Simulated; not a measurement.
# Pt(111) / 4 layers Al(111) / Pt(111): conductance against the set of pseudopotentials, part 2 of 2

A convergence study of Pt(111) / 4 layers Al(111) / Pt(111) over the set of pseudopotentials.

unnamed code; plane-wave DFT, PBE, JTH PAW files; ballistic transport by layer matching (Landauer), zero bias (the session's first sound run).

So far, transmission per spin nearest the Fermi level: step 2 (rung 1, PBE JTH) 0.656; step 4 (PBE norm-conserving, cutoff 1142.88 eV, other accuracy preset) 0.663. Also lead conductance per cell (G₀): step 2 1.70; step 3 (PBE norm-conserving, cutoff 1142.88 eV) 1.71; step 4 1.71.

**5. Rung 4, cutoff 900 eV**

This rung of a ladder sets the set of pseudopotentials to dft, with a cutoff of 900 eV.

This step: plane-wave DFT, PBE, PAW files; ballistic transport by layer matching (Landauer), zero bias.

input.yaml reads:

```yaml
crystal:
  lattice:
    - [2.7731313745, 0.0, 0.0]
    - [-1.3865656872, 2.4016022183, 0.0]
    - [0.0, 0.0, 28.0735824824]
  atoms:
    - { symbol: Pt, position: [0.0, 0.0, 0.0403270991] }
    - { symbol: Pt, position: [0.3333333333, 0.6666666667, 0.1209812973] }
    - { symbol: Pt, position: [0.6666666667, 0.3333333333, 0.2016354955] }
    - { symbol: Pt, position: [0.0, 0.0, 0.2822896937] }
    - { symbol: Al, position: [0.3333333333, 0.6666666667, 0.3669625946] }
    - { symbol: Al, position: [0.6666666667, 0.3333333333, 0.4556541982] }
    - { symbol: Al, position: [0.0, 0.0, 0.5443458018] }
    - { symbol: Al, position: [0.3333333333, 0.6666666667, 0.6330374054] }
    - { symbol: Pt, position: [0.6666666667, 0.3333333333, 0.7177103063] }
    - { symbol: Pt, position: [0.0, 0.0, 0.7983645045] }
    - { symbol: Pt, position: [0.3333333333, 0.6666666667, 0.8790187027] }
    - { symbol: Pt, position: [0.6666666667, 0.3333333333, 0.9596729009] }
kpoints:
  mp_grid: { grid: [13, 13, 1] }
hamiltonian:
  xc: pbe
  pseudopotentials: { kind: paw, source: dft }
scf:
  occupations: { method: fermi_dirac, width: 0.1 }
output:
  transmission:
    leads: [[0, 1]]
    kmesh: [20, 20]
    e_range: [-0.27, 0.27]
    de: 0.036
```

The run is started by

```sh
$ dft run input.yaml --threads 4 --pin off --max-ram 8192MiB --backend cpu --events-out ev --progress --plain --runs-dir out
```

Numbers of over 12 decimals in the logs are rounded to 6 here.

Output:

```text
[...]
Crystal: 12 atoms, lattice volume = 186.969 Å³
Basis set: ecut = 900 eV, 11465 PW (Γ)
Bands: 113, of which v1, the nominal top of the filled ones, is band 94 counted from 1 (93 counted from 0)
Symmetry: 12 space group operations
[...]
k-points: 21 of 169
[...]
--- Transmission ---
  basis      : 121 plane waves across, 66 finite elements along
  points     : 44, standing for a mesh of 20 x 20
[...]
filled         : 6.8 meV over the level at which it is neutral
    channels       : 1.662500e0 a spin
[...]
slowest decay  : 0.1361 /Å at (0.3500, 0.3000)
  junction   : crystal 0 to crystal 0, -0.00 to 25.81 Å
    transmission   : 6.476257e-1 a spin
[...]
resistance     : 8.0716e-4 Ω µm² beyond half of each lead's own
[key lines of the parts left out:]
SCF converged after 11 iterations
Free energy (F): -110141.922327 eV
Fermi energy:    18.663427 eV
```

Run time: 3.4 min. Hardware: 4 threads of Arm Neoverse V1, shared host; peak memory 1.9 GiB; 12 min of CPU time.

This step gave:

```yaml
free_energy: -110141.9223 eV
energy_at_zero_smearing: -110141.6868 eV
fermi_energy: 18.66 eV
lead_conductance_per_cell: 1.707 G₀
estimated_errors_of_the_junction_s_conductance: 0.3, 0.8, 11.4, 5.8, 0.3 % (energy step, band edges, k-mesh, leads' steps, distance from neutral)
area_resistance_that_the_stack_adds_contact_term_taken_off_spin_by_spin: 0.8072 fΩ m²
```

Per spin. The transmission, zone mean by energy, zero at the Fermi level:

```
energy (eV)  transmission, zone mean
     -0.270                    0.633
     -0.234                    0.668
     -0.198                    0.669
     -0.162                    0.682
     -0.126                    0.671
     -0.090                    0.684
     -0.054                    0.667
     -0.018                    0.661
      0.018                    0.648
      0.054                    0.637
      0.090                    0.634
      0.126                    0.633
      0.162                    0.629
      0.198                    0.628
      0.234                    0.659
      0.270                    0.661
```

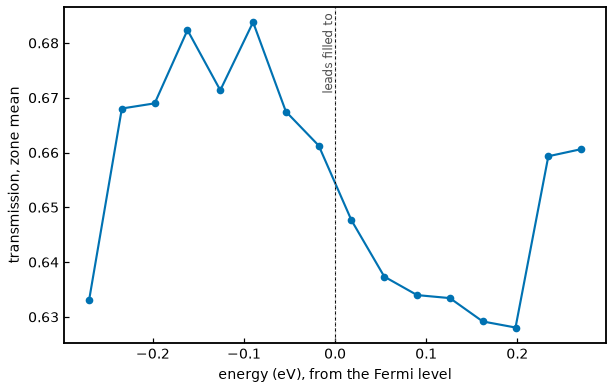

Transmission, zone mean, plotted against energy.

The conductance of the junction is 7.6e14 S/m², 0.0026 % under the 7.6e14 S/m² of the last finished run, within the error estimates, leads' steps apart, of 11 and 11 %.

**6. The ladder**

Times are for 4 threads of Arm Neoverse V1, shared host. Results by setting:

```
no.         rung  conductance of the junction (S/m²)  area resistance that the stack adds (contact term taken off, spin by spin) (fΩ m²)     time  memory (GiB)
  1          jth                             7.61e14                                                                              0.8072  1.7 min           1.1
  2   nc-default                             7.63e14                                                                              0.8080  6.3 min           2.3
  3  nc-standard                             7.63e14                                                                              0.8082  6.1 min           2.3
  4       dft                             7.63e14                                                                              0.8072  3.4 min           1.9
```

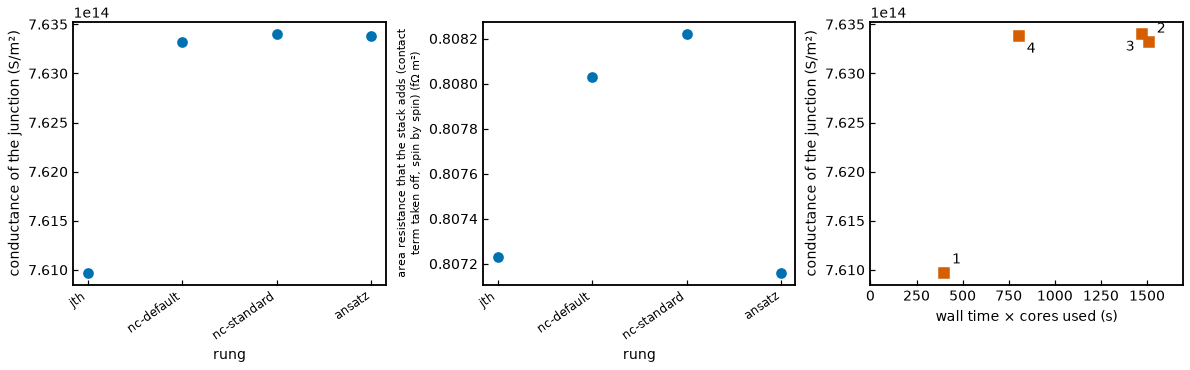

The series as plots; the last panel sets the first result against cost, with the runs numbered as in the table.

The runs together. Transmission, zone mean against energy, zero at the Fermi level:

```
energy (eV)    jth  nc-default  nc-standard  dft
     -0.270  0.636       0.636        0.632   0.633
     -0.234  0.670       0.670        0.669   0.668
     -0.198  0.665       0.671        0.669   0.669
     -0.162  0.676       0.683        0.681   0.682
     -0.126  0.672       0.673        0.672   0.671
     -0.090  0.682       0.688        0.689   0.684
     -0.054  0.677       0.672        0.665   0.667
     -0.018  0.656       0.662        0.663   0.661
      0.018  0.646       0.649        0.648   0.648
      0.054  0.623       0.636        0.638   0.637
      0.090  0.632       0.634        0.634   0.634
      0.126  0.631       0.633        0.633   0.633
      0.162  0.626       0.629        0.629   0.629
      0.198  0.617       0.623        0.630   0.628
      0.234  0.658       0.659        0.660   0.659
      0.270  0.661       0.661        0.661   0.661
```

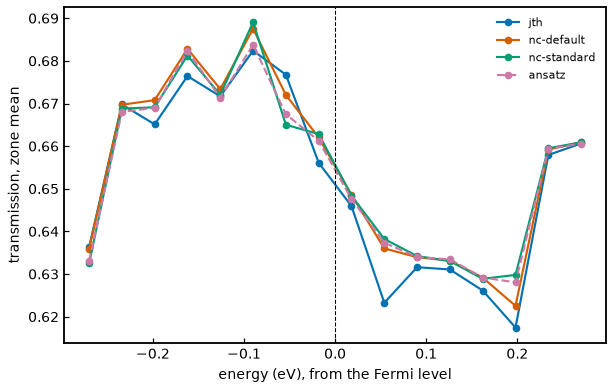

Transmission, zone mean against energy.

**7. Summary of results**

```
conductance, set of pseudopotentials jth         : 0.7610×10¹⁵ S/m²
conductance, set of pseudopotentials nc-default  : 0.7633×10¹⁵ S/m²
conductance, set of pseudopotentials nc-standard : 0.7634×10¹⁵ S/m²
conductance, set of pseudopotentials dft      : 0.7634×10¹⁵ S/m²
```

In words: Over the ladder the conductance spans 0.32 %. The choices span 0.32 % in the conductance and a factor of 3.8 in time; none of them is the reference. Spin-orbit coupling is left out, which matters for Pt. The program's error estimate for the conductance, leads' steps apart, is near 12 %. The program's estimate of the error from the leads' steps alone runs to 41 %, although the steps are small; only longer leads would test it. Al(111) is compressed by 3.1 % in plane to fit Pt(111), at its own atomic volume.

[Logs are printed without paths, hosts, clocks, repeated set-up lines and the standing remarks that a program may print on its own settings, such as how far it seeks lower states.]

[Hosts, paths, dates, database ids (printed as entryN), source tags and the programs' standing remarks are cut or masked in the printed files.]
